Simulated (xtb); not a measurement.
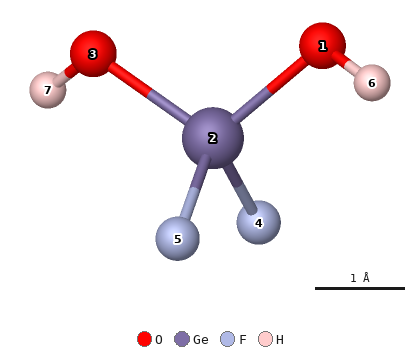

*The starting structure (ball-and-stick view, seen at a tilt; atoms are numbered from 1 in the order of the input). Sticks mark near contacts.*

Bond lengths as drawn: F–Ge 1.72 Å, Ge–O 1.73 Å and H–O 0.96 Å.

Geometry relaxation, with input and output: GeH2O2F2 (part 1 of 4)

GeH2O2F2, SMILES [OH][Ge]([OH])([F])[F], computed with GFN2-xTB (xtb 6.7.1).

The geometry comes from this level: PBE0-D4/def2-TZVP.

**The input (struc.xyz)**
```
7
start
O     -1.20200000     0.55020000     0.95880000
Ge    -0.00690000    -0.01360000    -0.16100000
O      1.39120000    -0.52820000     0.72230000
F     -0.57340000    -1.31110000    -1.13020000
F      0.34730000     1.23270000    -1.28590000
H     -1.78130000     1.21820000     0.58130000
H      1.88650000    -1.21630000     0.26910000
```

Run on 1 thread of Intel Xeon @ 2.50GHz (Skylake/Cascade Lake), 189 GiB of memory available, shared host.

Launched with:
```bash
xtb struc.xyz --opt vtight -u 0 | tee run.log
```

**Output**
```
* xtb version 6.7.1
   ID    Z sym.   atoms
    1    8 O      1, 3
    2   32 Ge     2
    3    9 F      4, 5
    4    1 H      6, 7

           -------------------------------------------------
          |                Calculation Setup                |
           -------------------------------------------------

          program call               : xtb struc.xyz --opt vtight -u 0
          coordinate file            : struc.xyz
          omp threads                :                     1

           -------------------------------------------------
          |                 G F N 2 - x T B                 |
           -------------------------------------------------

      * Hamiltonian:
        H0-scaling (s, p, d)           1.850000    2.230000    2.230000
        zeta-weighting                 0.500000
      * Dispersion:
        s8                             2.700000
        a1                             0.520000
        a2                             5.000000
        s9                             5.000000
      * Repulsion:
        kExp                           1.500000    1.000000
        rExp                           1.000000
      * Coulomb:
        alpha                          2.000000
        third order                    shell-resolved
        anisotropic                    true
        a3                             3.000000
        a5                             4.000000
        cn-shift                       1.200000
        cn-exp                         4.000000
        max-rad                        5.000000

          ...................................................
          :                      SETUP                      :
          :.................................................:
          :  # basis functions                  28          :
          :  # atomic orbitals                  27          :
          :  # shells                           13          :
          :  # electrons                        32          :
          :  max. iterations                   250          :
          :  Hamiltonian                  GFN2-xTB          :
          :  restarted?                      false          :
          :  GBSA solvation                  false          :
          :  PC potential                    false          :
          :  electronic temp.          300.0000000     K    :
          :  accuracy                    1.0000000          :
          :  -> integral cutoff          0.2500000E+02      :
          :  -> integral neglect         0.1000000E-07      :
          :  -> SCF convergence          0.1000000E-05 Eh   :
          :  -> wf. convergence          0.1000000E-03 e    :
          :  Broyden damping             0.4000000          :
          :  net charge                          0          :
          :  unpaired electrons                  0          :
          ...................................................

 iter      E             dE          RMSdq      gap      omega  full diag
   1    -19.7668343 -0.197668E+02  0.858E+00    6.73       0.0  T
   2    -19.6802307  0.866036E-01  0.101E+01   11.35       1.0  T
   3    -20.6839900 -0.100376E+01  0.413E+00    8.33       1.0  T
   4    -20.7179640 -0.339740E-01  0.833E-01    7.68       1.0  T
   5    -20.7242333 -0.626936E-02  0.189E-01    7.82       1.0  T
   6    -20.7241680  0.652799E-04  0.121E-01    7.83       1.0  T
   7    -20.7242451 -0.770585E-04  0.255E-02    7.82       1.5  T
   8    -20.7242449  0.180929E-06  0.112E-02    7.82       3.4  T
   9    -20.7242453 -0.335185E-06  0.189E-03    7.82      20.0  T
  10    -20.7242453 -0.508057E-08  0.609E-04    7.82      62.1  T
  11    -20.7242453 -0.283712E-08  0.194E-05    7.82    1950.2  T

   *** convergence criteria satisfied after 11 iterations ***

         #    Occupation            Energy/Eh            Energy/eV
      -------------------------------------------------------------
         1        2.0000           -0.8399729             -22.8568
       ...           ...                  ...                  ...
        10        2.0000           -0.5405657             -14.7095
        11        2.0000           -0.5296906             -14.4136
        12        2.0000           -0.5173142             -14.0768
        13        2.0000           -0.5168494             -14.0642
        14        2.0000           -0.5144773             -13.9996
        15        2.0000           -0.5130883             -13.9618
        16        2.0000           -0.5107575             -13.8984 (HOMO)
        17                         -0.2235013              -6.0818 (LUMO)
        18                         -0.0675546              -1.8383
        19                         -0.0437677              -1.1910
        20                         -0.0389799              -1.0607
        21                          0.0552863               1.5044
       ...                                ...                  ...
        27                          0.9359342              25.4681
      -------------------------------------------------------------
                  HL-Gap            0.2872561 Eh            7.8166 eV
             Fermi-level           -0.3671294 Eh           -9.9901 eV

 SCC (total)                   0 d,  0 h,  0 min,  0.011 sec
 SCC setup                      ...        0 min,  0.000 sec (  1.386%)
 Dispersion                     ...        0 min,  0.000 sec (  0.499%)
 classical contributions        ...        0 min,  0.000 sec (  0.202%)
 integral evaluation            ...        0 min,  0.002 sec ( 13.884%)
 iterations                     ...        0 min,  0.006 sec ( 52.756%)
 molecular gradient             ...        0 min,  0.003 sec ( 28.624%)
 printout                       ...        0 min,  0.000 sec (  2.328%)

         :::::::::::::::::::::::::::::::::::::::::::::::::::::
         ::                     SUMMARY                     ::
         :::::::::::::::::::::::::::::::::::::::::::::::::::::
         :: total energy             -20.673547341431 Eh    ::
         :: gradient norm              0.035642567084 Eh/a0 ::
         :: HOMO-LUMO gap              7.816637353440 eV    ::
         ::.................................................::
         :: SCC energy               -20.724243997027 Eh    ::
         :: -> isotropic ES            0.043829905977 Eh    ::
         :: -> anisotropic ES         -0.002447983805 Eh    ::
         :: -> anisotropic XC         -0.004416430717 Eh    ::
         :: -> dispersion             -0.003197162037 Eh    ::
         :: repulsion energy           0.050696655596 Eh    ::
         :: add. restraining           0.000000000000 Eh    ::
         :: total charge               0.000000000000 e     ::
         :::::::::::::::::::::::::::::::::::::::::::::::::::::

      -----------------------------------------------------------
     |                   =====================                   |
     |                        A N C O P T                        |
     |                   =====================                   |
     |               Approximate Normal Coordinate               |
     |                Rational Function Optimizer                |
      -----------------------------------------------------------
      -----------------------------------------------------------
     |                   =====================                   |
     |                        A N C O P T                        |
     |                   =====================                   |
     |               Approximate Normal Coordinate               |
     |                Rational Function Optimizer                |
      -----------------------------------------------------------

          ...................................................
          :                      SETUP                      :
          :.................................................:
          :   optimization level         verytight          :
          :   max. optcycles                   200          :
          :   ANC micro-cycles                  20          :
          :   degrees of freedom                15          :
          :.................................................:
          :   RF solver                   davidson          :
          :   write xtbopt.log                true          :
          :   linear?                        false          :
          :   energy convergence         0.1000000E-06 Eh   :
          :   grad. convergence          0.2000000E-03 Eh/α :
          :   maxmium RF displ.          1.0000000          :
          :   Hlow (freq-cutoff)         0.1000000E-01      :
          :   Hmax (freq-cutoff)         5.0000000          :
          :   S6 in model hess.         20.0000000          :
          ...................................................

generating ANC from exact Hessian ...
Using Lindh-Hessian (1995)
 Shifting diagonal of input Hessian by    0.0000000000000000
 Lowest  eigenvalues of input Hessian
    0.000000    0.000000    0.000000    0.000000    0.000000    0.000000
    0.027009    0.027972    0.039076    0.046308    0.080475    0.096272
    0.112913    0.114988    0.259791    0.562854    1.050612    1.257414
 Highest eigenvalues
    0.562854    1.050612    1.257414    1.285826    1.464183    1.484256

........................................................................
.............................. CYCLE    1 ..............................
........................................................................

 iter      E             dE          RMSdq      gap      omega  full diag
   1    -20.7242453 -0.207242E+02  0.200E-05    7.82       0.0  T
   2    -20.7242453 -0.216716E-12  0.477E-06    7.82    7919.5  T
   3    -20.7242453  0.103029E-12  0.402E-06    7.82    9405.9  T
     SCC iter.                  ...        0 min,  0.002 sec
     gradient                   ...        0 min,  0.003 sec
 * total energy  :   -20.6735473 Eh     change       -0.1740830E-12 Eh
   gradient norm :     0.0356426 Eh/α   predicted     0.0000000E+00 (-100.00%)
   displ. norm   :     0.0631059 α      lambda       -0.1367609E-02
   maximum displ.:     0.0469122 α      in ANC's #1, #10, #14, ...

........................................................................
.............................. CYCLE    2 ..............................
........................................................................

 iter      E             dE          RMSdq      gap      omega  full diag
   1    -20.7270900 -0.207271E+02  0.275E-01    8.05       0.0  T
   2    -20.7270936 -0.359693E-05  0.174E-01    8.02       1.0  T
   3    -20.7269331  0.160540E-03  0.126E-01    8.07       1.0  T
   4    -20.7271452 -0.212135E-03  0.438E-02    8.03       1.0  T
   5    -20.7271497 -0.444993E-05  0.287E-03    8.04      13.2  T
   6    -20.7271497 -0.164080E-07  0.833E-04    8.04      45.4  T
   7    -20.7271497 -0.126267E-09  0.394E-04    8.04      95.9  T
     SCC iter.                  ...        0 min,  0.003 sec
     gradient                   ...        0 min,  0.003 sec
 * total energy  :   -20.6747098 Eh     change       -0.1162430E-02 Eh
   gradient norm :     0.0253679 Eh/α   predicted    -0.6865282E-03 ( -40.94%)
   displ. norm   :     0.1319296 α      lambda       -0.2307414E-02
   maximum displ.:     0.0827004 α      in ANC's #10, #1, #14, ...

........................................................................
.............................. CYCLE    3 ..............................
........................................................................

 iter      E             dE          RMSdq      gap      omega  full diag
   1    -20.7326431 -0.207326E+02  0.436E-01    8.58       0.0  T
   2    -20.7326600 -0.169350E-04  0.310E-01    8.51       1.0  T
   3    -20.7325820  0.780278E-04  0.221E-01    8.57       1.0  T
   4    -20.7329582 -0.376149E-03  0.970E-02    8.53       1.0  T
   5    -20.7329728 -0.146649E-04  0.638E-03    8.53       5.9  T
   6    -20.7329729 -0.831738E-07  0.159E-03    8.53      23.8  T
   7    -20.7329729 -0.239424E-09  0.933E-04    8.53      40.5  T
   8    -20.7329729 -0.747207E-10  0.560E-05    8.53     674.5  T
     SCC iter.                  ...        0 min,  0.003 sec
     gradient                   ...        0 min,  0.003 sec
 * total energy  :   -20.6758268 Eh     change       -0.1117045E-02 Eh
   gradient norm :     0.0038823 Eh/α   predicted    -0.1173789E-02 (   5.08%)
   displ. norm   :     0.0285820 α      lambda       -0.6111499E-04
   maximum displ.:     0.0242866 α      in ANC's #3, #8, #6, ...

........................................................................
.............................. CYCLE    4 ..............................
........................................................................

 iter      E             dE          RMSdq      gap      omega  full diag
   1    -20.7327785 -0.207328E+02  0.736E-02    8.49       0.0  T
   2    -20.7327792 -0.634902E-06  0.386E-02    8.50       1.0  T
   3    -20.7327757  0.344543E-05  0.166E-02    8.50       2.3  T
   4    -20.7327788 -0.306993E-05  0.120E-02    8.50       3.1  T
   5    -20.7327798 -0.102930E-05  0.663E-04    8.50      57.0  T
   6    -20.7327798 -0.837126E-10  0.715E-05    8.50     529.0  T
   7    -20.7327798 -0.564881E-12  0.454E-05    8.50     833.1  T
     SCC iter.                  ...        0 min,  0.003 sec
     gradient                   ...        0 min,  0.003 sec
 * total energy  :   -20.6758787 Eh     change       -0.5191271E-04 Eh
   gradient norm :     0.0024342 Eh/α   predicted    -0.3058237E-04 ( -41.09%)
   displ. norm   :     0.1165992 α      lambda       -0.1701752E-03
   maximum displ.:     0.1028802 α      in ANC's #3, #8, #6, ...

........................................................................
.............................. CYCLE    5 ..............................
........................................................................

 iter      E             dE          RMSdq      gap      omega  full diag
   1    -20.7325087 -0.207325E+02  0.234E-01    8.43       0.0  T
   2    -20.7325117 -0.295128E-05  0.122E-01    8.44       1.0  T
   3    -20.7325110  0.693032E-06  0.233E-02    8.44       1.6  T
   4    -20.7325099  0.107636E-05  0.135E-02    8.44       2.8  T
   5    -20.7325120 -0.207051E-05  0.290E-03    8.44      13.0  T
   6    -20.7325120 -0.129306E-07  0.479E-04    8.44      78.9  T
   7    -20.7325120 -0.891021E-10  0.148E-04    8.44     255.6  T
     SCC iter.                  ...        0 min,  0.003 sec
     gradient                   ...        0 min,  0.003 sec
 * total energy  :   -20.6759833 Eh     change       -0.1045537E-03 Eh
   gradient norm :     0.0027013 Eh/α   predicted    -0.8624256E-04 ( -17.51%)
   displ. norm   :     0.0577615 α      lambda       -0.4185059E-04
   maximum displ.:     0.0480734 α      in ANC's #3, #6, #1, ...

........................................................................
.............................. CYCLE    6 ..............................
........................................................................
```

The xtb run behind this (7 atoms in its input) took 0.24 s of wall time on one thread of Intel Xeon at 2.5 GHz (Skylake/Cascade Lake). The machine was shared with other jobs, which can slow a run.
